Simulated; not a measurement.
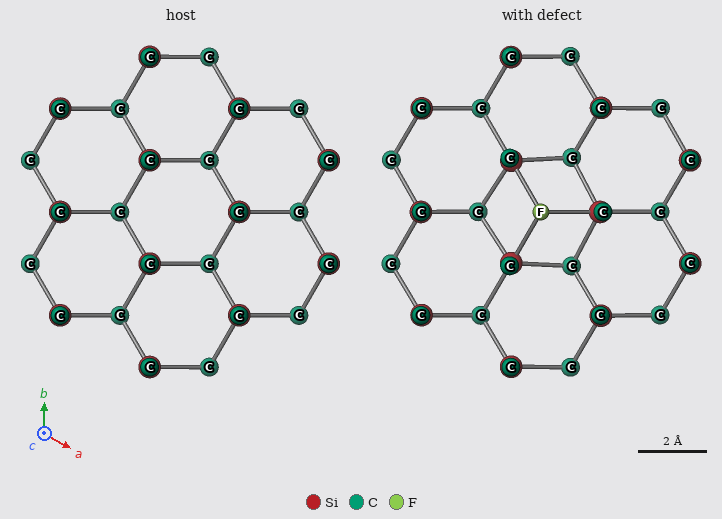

Left: perfect SiC. Right: the same region with one point defect, after relaxing the atoms in a supercell of 96 sites. A ball-and-stick model of the atoms within 5.4 Å of one point, in a slice 3.4 Å thick across the line of sight, seen along the c axis.

The calculation used DFT, PBEsol, PAW, plane waves. Set-up: plane-wave cutoff 420 eV; k-point mesh 1 × 1 × 1; mesh shifted by (0.25, 0.25, 0.25); no spin polarisation. Fermi-Dirac smearing of 0.01 eV. A uniform background neutralises the charged cell. The axes drawn are those of the host's conventional cell.

**Which defect is it?**

An extra fluorine atom is put between the host's atoms (an interstitial).

The charge state of the cell is +1.

**What does the relaxation do around it?**

The F atom starts with 6 C at 2.01 to 2.38 Å, 6 Si at 2.01 to 2.39 Å around its place and ends with 3 Si at 1.87 Å. Of the host's atoms, a carbon atom moves furthest from its site, by 0.11 Å. The F atom itself moves 0.29 Å from where it was put.

Limits of the set-up: the cell is charged, on a uniform background, and energies carry no finite-size correction.

The PBEsol relaxation behind this (97 atoms in its input) took 59 s (wall time) on 7 threads of Arm Neoverse V2. Command: `dft run in.yaml --threads 7 --pin off --max-ram 13300MiB --runs-dir r --events-out ev --progress --plain`. The machine was shared, so the time is rough. The program was a development build.
